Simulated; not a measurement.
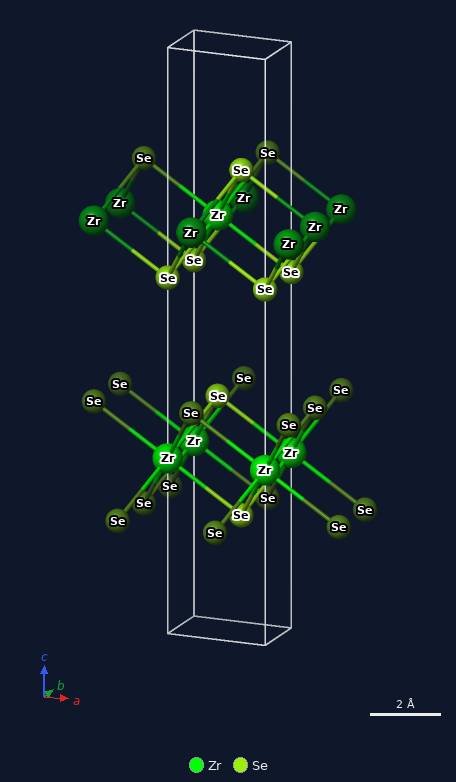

Fig. 1: The structure as given in the input (ball-and-stick view of the cell of the calculation, with the vacuum cut short, seen slightly off an axis; neighbours outside the cell are drawn fainter). An atom can appear more than once, as a periodic image.

# Single-point calculation, with input and output: ZrSe$_{2}$

- system: ZrSe$_{2}$ (slab, 6 atoms in the cell)
- method: DFT PBE+D3(BJ), scalar-relativistic, plane waves, PAW, PAW set soft_1, no spin polarisation

## The input
```yaml
crystal:
  lattice:
    - [3.7546338472, 0.0, 0.0]
    - [-1.8773169236, 3.2516082936, 0.0]
    - [0.0, 0.0, 23.8752118781]
  atoms:
    - { symbol: Zr, position: [0.0, 0.0, 0.2552355556] }
    - { symbol: Se, position: [0.3333333333, 0.6666666667, 0.3219911085] }
    - { symbol: Se, position: [0.6666666667, 0.3333333333, 0.1884800027] }
    - { symbol: Zr, position: [0.3333333333, 0.6666666667, 0.5420437303] }
    - { symbol: Se, position: [0.6666666667, 1.3333333333, 0.6087992832] }
    - { symbol: Se, position: [1.0, 1.0, 0.4752881774] }
basis:
  ecutwfc: 420
kpoints:
  mp_grid: { grid: [9, 9, 1] }
hamiltonian:
  xc: pbe
  pseudopotentials: { kind: paw, paw: { folder: soft_1 } }
  dispersion: d3bj
scf:
  occupations: { method: gaussian, width: 0.05 }
output:
  forces: true
  eigenvalues: true
efield:
  axis: 3
  dipole_correction: true
  ramp_width: 0.04
```

Hardware: 2 threads of Arm Neoverse N1, 98 GiB of memory available, shared host.

Command:
```bash
dft run input.yaml --threads 2 --pin off --max-ram 6144MiB --backend cpu --events-out ev --progress --plain --runs-dir out
```

## Log
```
Engine: dft, aarch64-unknown-linux-gnu
Pseudopotentials: kind: paw
Pseudopotential: Zr, paw, valence charge 12, recommended cutoff 420 eV (normal), [file]
Pseudopotential: Se, paw, valence charge 16, recommended cutoff 420 eV (normal), [file]
Functional definition: PBE
  parameter kappa = 0.804
  parameter beta = 0.06672455060314922
  exchange = pbe_x(kappa = kappa, mu = beta*pi^2/3)
  correlation = pbe_c(beta = beta)
Crystal: 6 atoms, lattice volume = 291.483 Å³
Basis set: ecut = 420 eV, 5719 PW (Γ), exchange–correlation on 54×54×320 points (8 copies of the dense FFT grid, shifted against one another)
Bands: 53, of which v1, the nominal top of the filled ones, is band 44 counted from 1 (43 counted from 0)
Symmetry: 6 space group operations
k-points: 12 of 81 (time reversal used)
Non-local potential: Zr, projectors of the file, l = 0: 3, l = 1: 2, l = 2: 2, l = 3: 1
Non-local potential: Se, projectors of the file, l = 0: 2, l = 1: 2, l = 2: 3, l = 3: 1
PAW form: soft (Blöchl's): semilocal exchange-correlation on the pseudo side does not see the compensation charge
PAW one-centre angular grid: Zr, 590 points (default); XC on 64 Gauss nodes
PAW one-centre angular grid: Se, 590 points (default); XC on 64 Gauss nodes
Initial density: superposition of atomic densities (neutral atoms: chi_scale 0, normalization atom)
Initial wavefunctions: pseudopotential atomic-orbital guess
Functional: x = pbe(κ = 0.804, μ = 0.2195149727645171), c = pbe(β = 0.06672455060314922)
SCF iter   1: F=—  HF=-30254.989637 eV  |F-HF|=—  |Δ(HF+E_count)|=         —  Δρ=2.74e-2  dr2=3.34e0  ethr=3.10e-3  p=0.000 e·Å  D=5.28e-6 V/Å  ΔV_dip=-0.00 eV  dr2_dipole=2.33e-9  V_vac-E_F(+/−)=6.56/6.56 eV  ⟨swp⟩=7.8  Hψ=2361  notcnv=0  defer=1
efield: sawtooth ramp at fractional position 0.8786 (placed from the atoms, in the widest stretch of the axis that holds none; the zero of the levels goes with the place), width 0.0400; the density the first Hamiltonian is built on has a dipole p = 0.000 e·Å; the dipole correction subtracts the counter field D = 5.28e-6 V/Å, which shifts the + side's vacuum level by -0.00 eV against the − side's; the planar-averaged density in the ramp window peaks in size at 7.2e-6 e/Å³
preconditioner: auto → Resta (q_TF=auto, 2.235 Å⁻¹)  ε∞=3.3  [insulator: Δε(μ)=0.919 eV  Ē_g=8.172 eV  σ=0.050 eV  W_gap=1.00  n_scr=70 (ndim 8)  ℏωp=12.3 eV  f_vac=0.455  D(μ)=0.00/eV (n_scr^D=0)  ε∞_Penn≈3.3  vacuum switching on, ρ_ref=4.8e-3 e/Å³]
SCF iter   2: F=—  HF=-30254.172786 eV  |F-HF|=—  |Δ(HF+E_count)|=   8.17e-1  Δρ=1.21e-2  dr2=6.71e-1  ethr=3.10e-3  p=-0.000 e·Å  D=-3.76e-5 V/Å  ΔV_dip=0.00 eV  dr2_dipole=1.71e-7  V_vac-E_F(+/−)=6.19/6.19 eV  ⟨swp⟩=3.0  Hψ=1022  notcnv=0  defer=34
SCF iter   3: F=—  HF=-30254.069516 eV  |F-HF|=—  |Δ(HF+E_count)|=   1.03e-1  Δρ=6.19e-3  dr2=1.26e-1  ethr=7.63e-4  p=0.000 e·Å  D=5.11e-5 V/Å  ΔV_dip=-0.00 eV  dr2_dipole=2.99e-7  V_vac-E_F(+/−)=5.70/5.70 eV  ⟨swp⟩=2.2  Hψ=849  notcnv=0  defer=34
SCF iter   4: F=—  HF=-30254.060352 eV  |F-HF|=—  |Δ(HF+E_count)|=   9.16e-3  Δρ=1.69e-3  dr2=9.30e-3  ethr=1.43e-4  p=-0.000 e·Å  D=-8.41e-5 V/Å  ΔV_dip=0.00 eV  dr2_dipole=7.15e-7  V_vac-E_F(+/−)=5.49/5.49 eV  ⟨swp⟩=2.4  Hψ=879  notcnv=0  defer=34
SCF iter   5: F=—  HF=-30254.062920 eV  |F-HF|=—  |Δ(HF+E_count)|=   2.57e-3  Δρ=3.80e-4  dr2=9.37e-4  ethr=1.06e-5  p=0.000 e·Å  D=2.43e-4 V/Å  ΔV_dip=-0.01 eV  dr2_dipole=6.94e-6  V_vac-E_F(+/−)=5.38/5.39 eV  ⟨swp⟩=2.0  Hψ=765  notcnv=0  defer=34
SCF iter   6: F=—  HF=-30254.063306 eV  |F-HF|=—  |Δ(HF+E_count)|=   3.86e-4  Δρ=2.67e-4  dr2=2.22e-3  ethr=1.06e-6  p=-0.001 e·Å  D=-6.54e-4 V/Å  ΔV_dip=0.02 eV  dr2_dipole=4.63e-5  V_vac-E_F(+/−)=5.35/5.34 eV  ⟨swp⟩=3.2  Hψ=1268  notcnv=0  defer=34  recentre
SCF iter   7: F=—  HF=-30254.063119 eV  |F-HF|=—  |Δ(HF+E_count)|=   1.86e-4  Δρ=1.03e-4  dr2=9.15e-5  ethr=1.06e-6  p=0.000 e·Å  D=4.96e-5 V/Å  ΔV_dip=-0.00 eV  dr2_dipole=2.30e-7  V_vac-E_F(+/−)=5.35/5.35 eV  ⟨swp⟩=2.0  Hψ=732  notcnv=0  defer=34
SCF iter   8: F=—  HF=-30254.063151 eV  |F-HF|=—  |Δ(HF+E_count)|=   3.19e-5  Δρ=2.49e-5  dr2=2.76e-6  ethr=1.04e-7  p=-0.000 e·Å  D=-2.51e-5 V/Å  ΔV_dip=0.00 eV  dr2_dipole=9.06e-8  V_vac-E_F(+/−)=5.35/5.35 eV  ⟨swp⟩=2.0  Hψ=768  notcnv=0  defer=34
SCF iter   9: F=—  HF=-30254.063153 eV  |F-HF|=—  |Δ(HF+E_count)|=   1.83e-6  Δρ=1.55e-5  dr2=1.74e-6  ethr=3.14e-9  p=0.000 e·Å  D=5.50e-5 V/Å  ΔV_dip=-0.00 eV  dr2_dipole=3.06e-7  V_vac-E_F(+/−)=5.35/5.35 eV  ⟨swp⟩=2.1  Hψ=1109  notcnv=0  defer=34
SCF iter  10: F=—  HF=-30254.063153 eV  |F-HF|=—  |Δ(HF+E_count)|=   1.41e-7  Δρ=8.14e-6  dr2=1.31e-6  ethr=1.98e-9  p=-0.000 e·Å  D=-7.63e-5 V/Å  ΔV_dip=0.00 eV  dr2_dipole=6.75e-7  V_vac-E_F(+/−)=5.35/5.35 eV  ⟨swp⟩=2.0  Hψ=747  notcnv=0  defer=34
SCF iter  11: F=-30254.063153 eV  HF=-30254.063153 eV  |F-HF|=1.41e-8  |Δ(HF+E_count)|=   1.71e-7  Δρ=1.68e-6  dr2=3.22e-8  ethr=1.14e-10  p=-0.000 e·Å  D=-8.51e-6 V/Å  ΔV_dip=0.00 eV  dr2_dipole=1.37e-8  V_vac-E_F(+/−)=5.35/5.35 eV  ⟨swp⟩=12.6  Hψ=3088  notcnv=0
SCF 1 converged in 11 iterations: F = -30254.063153 eV  dr2 = 3.22e-8
  greatest PAW one-centre occupation: 1.000 electrons in one spin orbital (limit 2), on the Se atom at site 1 (counted from 0), in its partial waves of l = 2
```

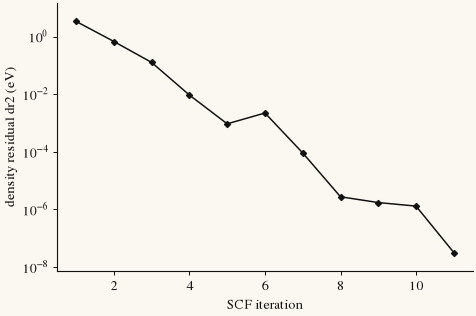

Fig. 2: Convergence of the self-consistent field: density residual dr2 against the SCF iteration. The residual comes down, with one marked jump up, by a factor of about 2.5, at step 6.

```
SCF converged after 11 iterations
Free energy (F): -30254.063153 eV
Harris-Foulkes:  -30254.063153 eV  (|F-HF|=1.41e-8)
Internal energy: -30254.063153 eV  (E = F + TS)
E sigma→0 (E₀):  -30254.063153 eV
Entropy (-TS):   -0.000000 eV (-0.000 meV/atom)
Fermi energy:    2.052149 eV
Dipole field:    D = 0.000122 V/Å  (p = 0.000196 e·Å, saw-weighted, corrected)
Work function:   Φ+ = 5.3446 eV   Φ− = 5.3475 eV
Levels:          The Fermi level and band energies are counted from a zero that moves with the ramp; work functions are not
--- Per-component energies (eV) ---
  E_band       = -2394.159107
  E_kinetic    = 1074.532258
  E_local      = -62197.548764  (includes V_loc(G=0)·N_el)
  E_nonlocal   = -1272.375255
  E_hartree    = 30834.929018
  E_xc         = -651.728860
  E_vxc        = -729.372131  (∫ρ·V_xc dr)
  E_paw        = -14446.605781  (= ΣΔE_a)
  E_vpaw       = -939.243459  (= ΣTr[D̂ρ^β])
  E_aug_tail   = -0.001566  (compensation charges beyond the density's cutoff)
  E_efield     = 0.000000  (sawtooth field / dipole correction)
  E_vefield    = 0.000000  (∫n·V_field dr)
  E_ewald      = 16406.602089
  E_disp       = -1.866292  (pairwise vdW)
  E_smearing   = -0.000000  (= −TS)
  E_closure    = 0.000000  (closes the sum)
  Σ components = -30254.063153   (vs F -30254.063153, Δ=0.00e0)
--- Forces (eV/Å), atoms counted from 1 ---
  atom   1  Zr     0.00000000     0.00000000     0.04063951
  atom   2  Se    -0.00000000     0.00000000     0.07680965
  atom   3  Se     0.00000000    -0.00000000     0.00872961
  atom   4  Zr    -0.00000000    -0.00000000    -0.04051435
  atom   5  Se    -0.00000000     0.00000000    -0.00883013
  atom   6  Se     0.00000000    -0.00000000    -0.07691543
  max |Σ_I F_I| component: 8.11e-5 eV/Å
--- Band table (eV; the first three rows and the last of 12) ---
  k-point 0: bands = ["-47.5684", "-47.5683", "-45.0008", "-45.0008", "-45.0008", "-45.0008", "-44.9944", "-44.9944", "-44.9937", "-44.9937", "-44.9937", "-44.9937", "-44.9926", "-44.9926", "-44.9923", "-44.9923", "-44.9859", "-44.9859", "-44.9856", "-44.9856", "-44.9854", "-44.9851", "-25.6134", "-25.6132", "-25.4980", "-25.4980", "-25.4979", "-25.4979", "-11.1934", "-11.1461", "-10.3182", "-10.2514", "-2.4488", "-2.1582", "-0.6369", "-0.6369", "-0.6282", "-0.6282", "0.3401", "0.9547", "1.8588", "1.8588", "1.8879", "1.8879", "2.9743", "2.9743", "2.9779", "2.9779", "3.4292", "3.6088", "6.3318", "6.3318", "6.3633"]
  k-point 1: bands = ["-47.5671", "-47.5669", "-45.0008", "-45.0007", "-45.0007", "-45.0006", "-44.9944", "-44.9943", "-44.9937", "-44.9937", "-44.9937", "-44.9936", "-44.9926", "-44.9925", "-44.9923", "-44.9922", "-44.9859", "-44.9858", "-44.9856", "-44.9856", "-44.9853", "-44.9851", "-25.6077", "-25.6076", "-25.5219", "-25.5217", "-25.5031", "-25.5030", "-11.0824", "-11.0359", "-10.3090", "-10.2468", "-2.2892", "-2.0077", "-1.0326", "-0.9380", "-0.5808", "-0.5692", "0.7138", "0.9146", "0.9583", "1.1862", "1.4510", "1.4819", "3.0076", "3.0354", "3.4150", "3.4290", "3.6866", "3.9199", "5.6943", "5.7803", "6.2405"]
  k-point 2: bands = ["-47.5637", "-47.5635", "-45.0007", "-45.0007", "-45.0003", "-45.0003", "-44.9943", "-44.9942", "-44.9937", "-44.9937", "-44.9935", "-44.9935", "-44.9925", "-44.9922", "-44.9921", "-44.9918", "-44.9859", "-44.9857", "-44.9857", "-44.9854", "-44.9852", "-44.9849", "-25.5945", "-25.5944", "-25.5805", "-25.5804", "-25.5160", "-25.5159", "-10.7911", "-10.7480", "-10.2802", "-10.2302", "-1.9041", "-1.6898", "-1.4687", "-1.3193", "-0.4888", "-0.4703", "-0.4552", "-0.4222", "0.9604", "0.9638", "0.9957", "1.1645", "2.7096", "2.7851", "3.9830", "4.0057", "4.1039", "4.3431", "5.3674", "5.6785", "6.2049"]
  k-point 11: bands = ["-47.5555", "-47.5554", "-45.0007", "-45.0007", "-44.9995", "-44.9995", "-44.9940", "-44.9939", "-44.9935", "-44.9934", "-44.9934", "-44.9934", "-44.9925", "-44.9922", "-44.9907", "-44.9905", "-44.9857", "-44.9857", "-44.9854", "-44.9854", "-44.9850", "-44.9847", "-25.6352", "-25.6352", "-25.6351", "-25.6351", "-25.5585", "-25.5584", "-10.0879", "-10.0879", "-10.0787", "-10.0785", "-1.7161", "-1.6600", "-1.6598", "-1.6314", "-1.6314", "-1.6051", "-0.4201", "-0.4201", "-0.3301", "-0.3236", "-0.1044", "-0.1043", "3.7769", "3.7770", "4.2262", "4.2788", "4.2790", "4.3275", "6.1002", "6.2900", "6.2901"]
```

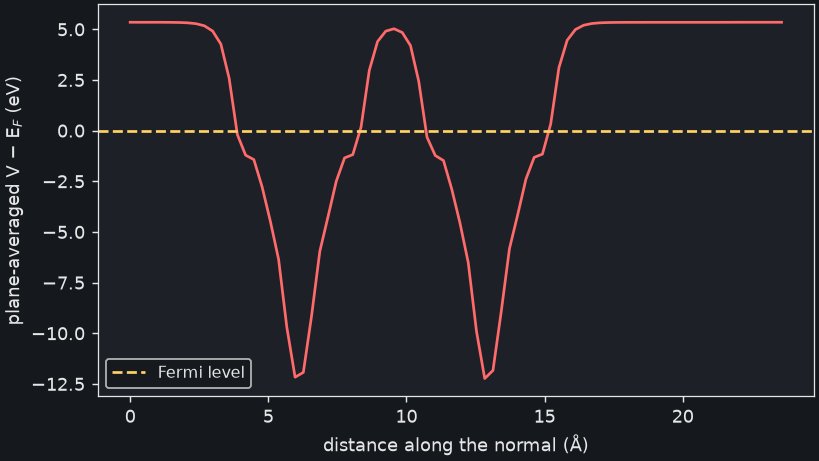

Fig. 3: Plane average of the electrostatic potential energy of an electron across the cell, from the Fermi level. The vacuum level lies 5.34 eV above the Fermi level.

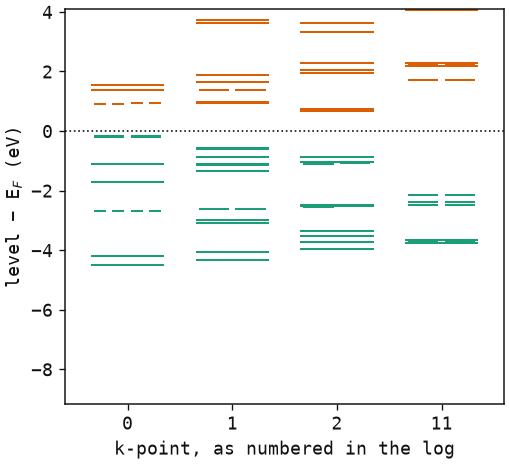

Fig. 4: Kohn–Sham levels near the Fermi level (dotted) at the few k-points that the log prints; levels within 0.02 eV of each other stand side by side. Among these points the highest filled and lowest empty levels are 0.82 eV apart; the gap on the full mesh, 0.34 eV, has an edge at a point that isn't printed.

## Key numbers

| quantity | value |
| --- | --- |
| outcome | converged |
| electrons treated | 88 |
| free energy | −30254.0632 eV |
| work function, top face | 5.34 eV |
| work function, bottom face | 5.35 eV |
| Fermi energy | 2.052 eV |
| gap on the k-point mesh | 0.34 eV |
| work function (upper face) | 5.34 eV |
| largest force (length of the vector) | 0.077 eV/Å |
| wall time | 21 s (CPU time 41 s) |
| peak memory | 0.56 GiB |
